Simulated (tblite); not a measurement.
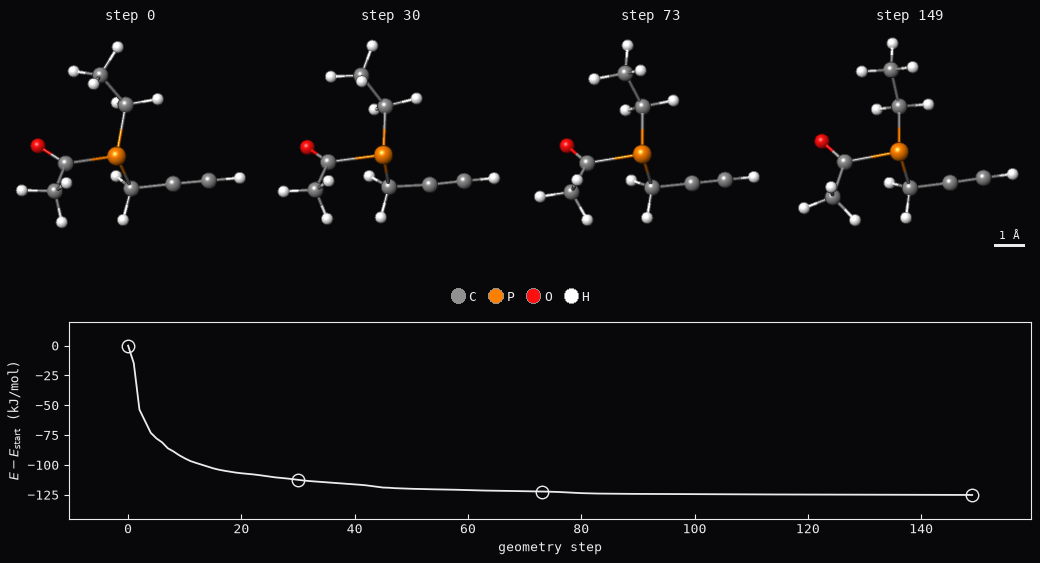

Frames of a relaxation of C$_{7}$H$_{11}$OP, marked on the history of the run. The picture is a ball-and-stick view, seen at a tilt.

The calculation used GFN2-xTB geometry optimisation, gas phase in tblite. 

> Describe the path.

The largest move after the best rigid fit is that of an H atom, 1.45 Å. Largest moves by element: H 1.45 Å, P 0.47 Å, C 0.47 Å, O 0.29 Å. Near-neighbour distances that change, for instance: C–P 1.830 → 1.877 Å, C–P 1.844 → 1.884 Å, C–C 1.231 → 1.197 Å, C–H 1.119 → 1.088 Å. Among the angles between lasting bonds that change: C–P–C 113.7° → 93.5°, C–P–C 112.2° → 98.5°, C–P–C 107.3° → 97.3°. Among other motions, groups turn about C–C by about 30°, C–C by about 20°, C–P by about 20°. Over 149 geometry steps the energy falls by 125.1 kJ/mol. The run took 1.3 s on 1 thread of Arm Neoverse V1, with other jobs on the host. From step 0 to 30: the O atom moves most (0.57 Å), energy −112.5 kJ/mol. From step 30 to 73: an H atom moves most (0.73 Å), energy −9.71 kJ/mol. From step 73 to 149: an H atom moves most (0.50 Å), energy −2.88 kJ/mol.
